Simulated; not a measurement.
# CH6OSiTe: rigid scan of one bond length

How does the energy of CH6OSiTe change as one bond is stretched? The task is a rigid scan of one bond length, for CH6OSiTe. SMILES: OC([SiH3])[TeH].

All numbers are computed with the Python package of the program. Level of theory: CAM-B3LYP/def2-SVP.

## 1. The system

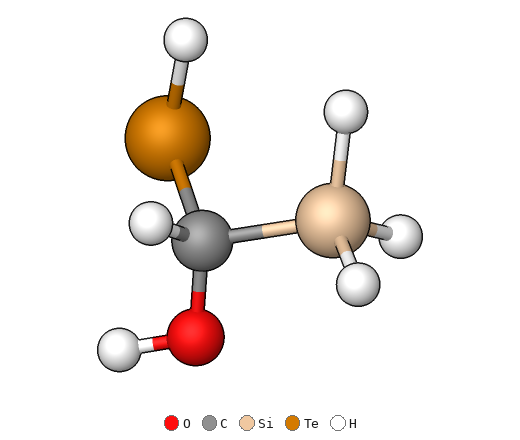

The structure that the script starts from, seen from a chosen angle (oxygen red, carbon grey, silicon light orange, tellurium orange, hydrogen white).

The script holds or builds the structure itself.

## 2. Script

scan_ch6osite.py

```python
from dataclasses import dataclass
import warnings

import dft as az
import matplotlib.pyplot as plt
import numpy as np


@dataclass(frozen=True)
class Options:
    basis_set: str = 'def2-SVP'
    functional: str = 'cam_b3lyp'


cfg = Options()

GEOMETRY = '''
O    -1.72250    0.29500   -0.27820
C    -0.38840    0.48660   -0.18320
Si    0.26010   -0.86250    0.89690
Te    0.59710    0.35690   -2.12700
H    -2.09370    1.13010   -0.80060
H    -0.13640    1.48820    0.27340
H     1.77700   -0.70940    1.03750
H     0.02290   -2.15700    0.31190
H    -0.31880   -0.75340    2.28490
H     2.08570    0.67440   -1.41270
'''

warnings.simplefilter('ignore', az.DeckWarning)

ch6osite = az.Crystal.molecule()
for line in GEOMETRY.strip().splitlines():
    symbol, *xyz = line.split()
    ch6osite = ch6osite.atom(symbol, [float(v) for v in xyz])

symbols = [site.symbol for site in ch6osite.cartesian_sites]
start = np.array([site.position_ang for site in ch6osite.cartesian_sites])
axis = (start[6] - start[2]) / np.linalg.norm(start[6] - start[2])
moving = [6]
lengths, energies = [1.347, 1.409, 1.47, 1.531, 1.592, 1.654, 1.715, 1.807], []
for length in lengths:
    xyz = start.copy()
    xyz[moving] += (length - np.linalg.norm(start[6] - start[2])) * axis
    point = az.Crystal.molecule()
    for symbol, place in zip(symbols, xyz):
        point = point.atom(symbol, place.tolist())
    setup = (
        point.calculation()
        .basis(gaussian=cfg.basis_set)
        .functional(cfg.functional)
    )
    data = setup.run(threads=1).report
    energies.append(data['free_energy_ev'])
    print(f'r = {length:6.3f} A  E = {energies[-1]:.5f} eV  <S^2> = {abs(data["mean_field"]["state"]["spin_squared"]):.3f}')

fit = np.polynomial.Polynomial.fit(lengths, np.array(energies) - min(energies), 4).convert()
roots = [r.real for r in fit.deriv().roots() if abs(r.imag) < 1e-9 and fit.deriv(2)(r.real) > 0]
r_e = min(roots, key=lambda r: abs(r - lengths[int(np.argmin(energies))]))
print(f'minimum of the fit at {r_e:.4f} A, force constant {fit.deriv(2)(r_e):.2f} eV/A^2')
plt.figure(figsize=(4.5, 3))
plt.plot(lengths, np.array(energies) - min(energies), 'o-')
plt.xlabel('bond length (A)')
plt.ylabel('E - E(min) (eV)')
plt.tight_layout()
plt.savefig('scan.png', dpi=100)
```

## 3. Launch

Run with:

```console
python scan_ch6osite.py
```

Log:

```text
r =  1.347 A  E = -18344.68045 eV  <S^2> = 0.000
r =  1.409 A  E = -18344.84507 eV  <S^2> = 0.000
r =  1.470 A  E = -18344.91046 eV  <S^2> = 0.000
r =  1.531 A  E = -18344.90181 eV  <S^2> = 0.000
r =  1.592 A  E = -18344.83639 eV  <S^2> = 0.000
r =  1.654 A  E = -18344.72580 eV  <S^2> = 0.000
r =  1.715 A  E = -18344.58449 eV  <S^2> = 0.000
r =  1.807 A  E = -18344.32857 eV  <S^2> = 0.000
minimum of the fit at 1.4919 A, force constant 18.16 eV/A^2
```

Run time: 69 s. Hardware: 1 thread of Arm Neoverse N1, shared host; peak memory 0.36 GiB.

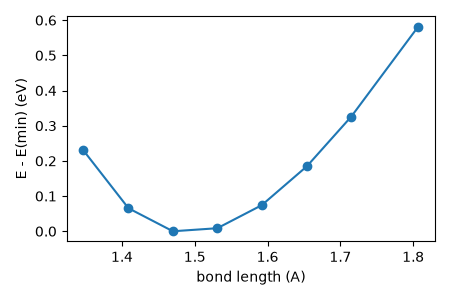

The script's own figure, scan.png.

## 4. The engine's runs

The 8 runs, in the order started:

| run | distance (Å) | energy from run 3 (eV) | SCF cycles | CPU time (s) |
| --- | --- | --- | --- | --- |
| 1 | 1.35 | 0.2300 | 18 | 8.1 |
| 2 | 1.41 | 0.0654 | 18 | 8.5 |
| 3 | 1.47 | 0.0000 | 18 | 8.5 |
| 4 | 1.53 | 0.0086 | 18 | 8.5 |
| 5 | 1.59 | 0.0741 | 18 | 8.5 |
| 6 | 1.65 | 0.1847 | 18 | 8.5 |
| 7 | 1.72 | 0.3260 | 18 | 8.6 |
| 8 | 1.81 | 0.5819 | 18 | 8.5 |

## 5. Summary of results

| quantity | value |
| --- | --- |
| bond length at the fit's minimum | 1.4919 Å |
| runs compared | 8 |
| range of energy | 0.582 eV |
| lowest point, distance (Å) | 1.47 |

What this shows: The curve has its lowest point inside the range, at 1.47. The ends stand 0.23 and 0.582 eV above it. The distance scanned is the script's pair 2, 6. What to keep in mind:
- The rest of the molecule is held rigid at a force-field or estimated start geometry, and the basis set is modest; single-reference methods fail as a bond breaks.
- def2 sets replace the cores of elements past krypton by effective core potentials.
- The orbitals are restricted, so S² is zero by construction.
